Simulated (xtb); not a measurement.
**C4H12Ge: geometry relaxation (part 1 of 4)**

C4H12Ge, SMILES [H][Ge]([H])([CH2]C)[CH2]C, computed with GFN2-xTB (xtb 6.7.1 later snapshot).

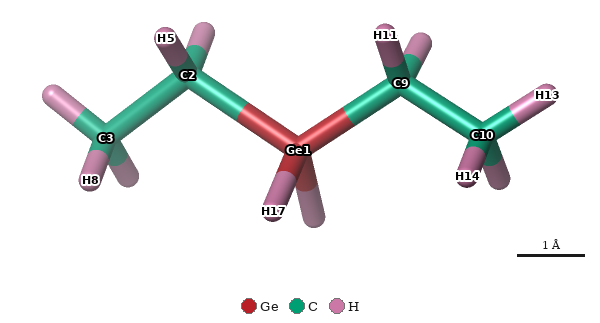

Fig. 1: The structure as given in the input (stick view, seen at a tilt; atoms are numbered from 1 in the order of the input). Sticks mark near contacts. Bond lengths as drawn: C–C 1.51 to 1.63 Å, C–Ge 1.86 to 2.04 Å, C–H 1.01 to 1.14 Å and Ge–H 1.51 to 1.55 Å.

Input file (struc.xyz)
```
17

Ge    -0.325760    -0.044130    -0.303440
C     -0.403780    -0.078410     1.739250
C     -1.920590     0.186780     2.285520
H      0.168480     0.756510     2.112880
H     -0.067660    -1.061710     2.113750
H     -1.868180     0.052950     3.285470
H     -2.268500     1.045620     1.873380
H     -2.500290    -0.653150     1.904920
C      1.395550    -0.011960    -0.994340
C      1.490870    -0.046290    -2.503900
H      1.918730    -0.909410    -0.589990
H      1.976320     0.759970    -0.716710
H      2.543280     0.042670    -2.931090
H      0.934590    -0.940260    -2.883030
H      1.028970     0.877020    -2.870000
H     -1.108970     1.137800    -0.812500
H     -1.184440    -1.228840    -0.806660
```

File detailed.inp
```
$opt
   hessian=swart
$end
```

Launched with:
```bash
xtb struc.xyz --input detailed.inp -u 0 --opt normal | tee xtb.out
```

Output
```
* xtb version 6.7.1
   ID    Z sym.   atoms
    1   32 Ge     1
    2    6 C      2, 3, 9, 10
    3    1 H      4-8, 11-17

           -------------------------------------------------
          |                Calculation Setup                |
           -------------------------------------------------

          program call               : xtb struc.xyz --input detailed.inp -u 0 --opt normal
          coordinate file            : struc.xyz
          omp threads                :                     1

           -------------------------------------------------
          |                 G F N 2 - x T B                 |
           -------------------------------------------------

      * Hamiltonian:
        H0-scaling (s, p, d)           1.850000    2.230000    2.230000
        zeta-weighting                 0.500000
      * Dispersion:
        s8                             2.700000
        a1                             0.520000
        a2                             5.000000
        s9                             5.000000
      * Repulsion:
        kExp                           1.500000    1.000000
        rExp                           1.000000
      * Coulomb:
        alpha                          2.000000
        third order                    shell-resolved
        anisotropic                    true
        a3                             3.000000
        a5                             4.000000
        cn-shift                       1.200000
        cn-exp                         4.000000
        max-rad                        5.000000

          ...................................................
          :                      SETUP                      :
          :.................................................:
          :  # basis functions                  38          :
          :  # atomic orbitals                  37          :
          :  # shells                           23          :
          :  # electrons                        32          :
          :  max. iterations                   250          :
          :  Hamiltonian                  GFN2-xTB          :
          :  restarted?                      false          :
          :  GBSA solvation                  false          :
          :  PC potential                    false          :
          :  electronic temp.          300.0000000     K    :
          :  accuracy                    1.0000000          :
          :  -> integral cutoff          0.2500000E+02      :
          :  -> integral neglect         0.1000000E-07      :
          :  -> SCF convergence          0.1000000E-05 Eh   :
          :  -> wf. convergence          0.1000000E-03 e    :
          :  Broyden damping             0.4000000          :
          :  net charge                          0          :
          :  unpaired electrons                  0          :
          ...................................................

 iter      E             dE          RMSdq      gap      omega  full diag
   1    -16.6817405 -0.166817E+02  0.320E+00    7.33       0.0  T
   2    -16.6964945 -0.147539E-01  0.670E+00    8.46       1.0  T
   3    -16.7698020 -0.733076E-01  0.470E+00    8.20       1.0  T
   4    -16.7812506 -0.114485E-01  0.244E+00    8.14       1.0  T
   5    -16.8008728 -0.196222E-01  0.227E-01    7.90       1.0  T
   6    -16.8009178 -0.450474E-04  0.236E-01    7.88       1.0  T
   7    -16.8009701 -0.522654E-04  0.401E-02    7.89       1.0  T
   8    -16.8009797 -0.958710E-05  0.129E-02    7.89       1.9  T
   9    -16.8009797 -0.213372E-07  0.859E-03    7.89       2.8  T
  10    -16.8009797 -0.381814E-07  0.217E-03    7.89      11.2  T
  11    -16.8009797 -0.411259E-08  0.624E-04    7.89      38.9  T
  12    -16.8009797 -0.760892E-09  0.595E-05    7.89     407.9  T

   *** convergence criteria satisfied after 12 iterations ***

         #    Occupation            Energy/Eh            Energy/eV
      -------------------------------------------------------------
         1        2.0000           -0.6324740             -17.2105
       ...           ...                  ...                  ...
        10        2.0000           -0.4601995             -12.5227
        11        2.0000           -0.4484344             -12.2025
        12        2.0000           -0.4423985             -12.0383
        13        2.0000           -0.4397035             -11.9649
        14        2.0000           -0.4199772             -11.4282
        15        2.0000           -0.4125084             -11.2249
        16        2.0000           -0.3984586             -10.8426 (HOMO)
        17                         -0.1084927              -2.9522 (LUMO)
        18                         -0.0764981              -2.0816
        19                         -0.0536979              -1.4612
        20                         -0.0024222              -0.0659
        21                          0.0058249               0.1585
       ...                                ...                  ...
        37                          1.2300404              33.4711
      -------------------------------------------------------------
                  HL-Gap            0.2899659 Eh            7.8904 eV
             Fermi-level           -0.2534756 Eh           -6.8974 eV

 SCC (total)                   0 d,  0 h,  0 min,  0.006 sec
 SCC setup                      ...        0 min,  0.000 sec (  1.109%)
 Dispersion                     ...        0 min,  0.000 sec (  0.952%)
 classical contributions        ...        0 min,  0.000 sec (  0.183%)
 integral evaluation            ...        0 min,  0.001 sec ( 12.801%)
 iterations                     ...        0 min,  0.003 sec ( 56.833%)
 molecular gradient             ...        0 min,  0.002 sec ( 26.901%)
 printout                       ...        0 min,  0.000 sec (  1.061%)

         :::::::::::::::::::::::::::::::::::::::::::::::::::::
         ::                     SUMMARY                     ::
         :::::::::::::::::::::::::::::::::::::::::::::::::::::
         :: total energy             -16.551208361129 Eh    ::
         :: gradient norm              0.189790540884 Eh/a0 ::
         :: HOMO-LUMO gap              7.890373682950 eV    ::
         ::.................................................::
         :: SCC energy               -16.800976000961 Eh    ::
         :: -> isotropic ES            0.002124700369 Eh    ::
         :: -> anisotropic ES          0.004601346286 Eh    ::
         :: -> anisotropic XC          0.009975929579 Eh    ::
         :: -> dispersion             -0.009178363908 Eh    ::
         :: repulsion energy           0.249767639832 Eh    ::
         :: add. restraining           0.000000000000 Eh    ::
         :: total charge              -0.000000000000 e     ::
         :::::::::::::::::::::::::::::::::::::::::::::::::::::

      -----------------------------------------------------------
     |                   =====================                   |
     |                        A N C O P T                        |
     |                   =====================                   |
     |               Approximate Normal Coordinate               |
     |                Rational Function Optimizer                |
      -----------------------------------------------------------

          ...................................................
          :                      SETUP                      :
          :.................................................:
          :   optimization level            normal          :
          :   max. optcycles                   200          :
          :   ANC micro-cycles                  20          :
          :   degrees of freedom                45          :
          :.................................................:
          :   RF solver                   davidson          :
          :   write xtbopt.log                true          :
          :   linear?                        false          :
          :   energy convergence         0.5000000E-05 Eh   :
          :   grad. convergence          0.1000000E-02 Eh/α :
          :   maximum RF displ.          1.0000000          :
          :   Hlow (freq-cutoff)         0.1000000E-01      :
          :   Hmax (freq-cutoff)         5.0000000          :
          :   S6 in model hess.         20.0000000          :
          ...................................................

generating ANC from exact Hessian ...
Using Swart-Hessian
 Shifting diagonal of input Hessian by    0.0000000000000000
 Lowest  eigenvalues of input Hessian
    0.000000    0.000000    0.000000    0.000000    0.000000    0.000000
    0.013759    0.016958    0.049929    0.053305    0.062942    0.109284
    0.130580    0.166060    0.199450    0.201316    0.214405    0.240419
 Highest eigenvalues
    1.331641    1.401971    1.493956    1.744069    1.906140    2.390535

........................................................................
.............................. CYCLE    1 ..............................
........................................................................

 iter      E             dE          RMSdq      gap      omega  full diag
   1    -16.8009797 -0.168010E+02  0.497E-05    7.89       0.0  T
   2    -16.8009797  0.173017E-11  0.249E-05    7.89     975.8  T
   3    -16.8009797 -0.516565E-11  0.289E-05    7.89     838.5  T
     SCC iter.                  ...        0 min,  0.001 sec
     gradient                   ...        0 min,  0.002 sec
 * total energy  :   -16.5512084 Eh     change       -0.5471179E-12 Eh
   gradient norm :     0.1897905 Eh/α   predicted     0.0000000E+00 (-100.00%)
   displ. norm   :     0.1978996 α      lambda       -0.3038374E-01
   maximum displ.:     0.0677371 α      in ANC's #27, #11, #35, ...

........................................................................
.............................. CYCLE    2 ..............................
........................................................................

 iter      E             dE          RMSdq      gap      omega  full diag
   1    -16.8007329 -0.168007E+02  0.310E-01    7.96       0.0  T
   2    -16.8007977 -0.647333E-04  0.247E-01    7.97       1.0  T
   3    -16.8007935  0.414122E-05  0.129E-01    7.95       1.0  T
   4    -16.8007818  0.117064E-04  0.897E-02    7.97       1.0  T
   5    -16.8008121 -0.302853E-04  0.388E-02    7.96       1.0  T
   6    -16.8008135 -0.140065E-05  0.689E-03    7.96       3.5  T
   7    -16.8008137 -0.180218E-06  0.509E-03    7.96       4.8  T
   8    -16.8008137 -0.128214E-07  0.207E-03    7.96      11.7  T
   9    -16.8008137 -0.838669E-08  0.457E-04    7.96      53.1  T
  10    -16.8008137 -0.265729E-09  0.153E-04    7.96     158.6  T
     SCC iter.                  ...        0 min,  0.003 sec
     gradient                   ...        0 min,  0.002 sec
 * total energy  :   -16.5731847 Eh     change       -0.2197634E-01 Eh
   gradient norm :     0.0994918 Eh/α   predicted    -0.1578685E-01 ( -28.16%)
   displ. norm   :     0.2161844 α      lambda       -0.1625201E-01
   maximum displ.:     0.0816223 α      in ANC's #11, #27, #43, ...

........................................................................
.............................. CYCLE    3 ..............................
........................................................................

 iter      E             dE          RMSdq      gap      omega  full diag
   1    -16.8025357 -0.168025E+02  0.367E-01    8.01       0.0  T
   2    -16.8026102 -0.745571E-04  0.323E-01    8.02       1.0  T
   3    -16.8026242 -0.139800E-04  0.182E-01    8.01       1.0  T
   4    -16.8025738  0.504608E-04  0.131E-01    8.03       1.0  T
   5    -16.8026349 -0.611153E-04  0.521E-02    8.01       1.0  T
   6    -16.8026361 -0.119958E-05  0.174E-02    8.01       1.4  T
   7    -16.8026361 -0.521785E-07  0.599E-03    8.01       4.0  T
   8    -16.8026362 -0.372871E-07  0.168E-03    8.01      14.4  T
   9    -16.8026362 -0.471811E-08  0.371E-04    8.01      65.4  T
  10    -16.8026362 -0.166647E-09  0.113E-04    8.01     215.3  T
     SCC iter.                  ...        0 min,  0.003 sec
     gradient                   ...        0 min,  0.002 sec
 * total energy  :   -16.5832063 Eh     change       -0.1002163E-01 Eh
   gradient norm :     0.0413486 Eh/α   predicted    -0.8505783E-02 ( -15.13%)
   displ. norm   :     0.0946571 α      lambda       -0.2480108E-02
   maximum displ.:     0.0375177 α      in ANC's #20, #11, #45, ...

........................................................................
.............................. CYCLE    4 ..............................
........................................................................

 iter      E             dE          RMSdq      gap      omega  full diag
   1    -16.8037292 -0.168037E+02  0.171E-01    8.02       0.0  T
   2    -16.8037366 -0.745814E-05  0.153E-01    8.02       1.0  T
   3    -16.8037378 -0.119754E-05  0.781E-02    8.01       1.0  T
   4    -16.8037309  0.688685E-05  0.517E-02    8.02       1.0  T
   5    -16.8037415 -0.105892E-04  0.232E-02    8.02       1.0  T
   6    -16.8037417 -0.225572E-06  0.572E-03    8.02       4.2  T
   7    -16.8037418 -0.667503E-08  0.238E-03    8.02      10.2  T
   8    -16.8037418 -0.742588E-08  0.395E-04    8.02      61.5  T
   9    -16.8037418 -0.157726E-09  0.745E-05    8.02     325.8  T
     SCC iter.                  ...        0 min,  0.002 sec
     gradient                   ...        0 min,  0.002 sec
 * total energy  :   -16.5848894 Eh     change       -0.1683076E-02 Eh
   gradient norm :     0.0272969 Eh/α   predicted    -0.1251163E-02 ( -25.66%)
   displ. norm   :     0.0801796 α      lambda       -0.1259590E-02
   maximum displ.:     0.0318469 α      in ANC's #20, #2, #29, ...
```

Cost: the xtb run behind this (17 atoms in its input) took 0.11 s (wall time) on one thread of Arm Neoverse V2. The host was shared with other jobs.
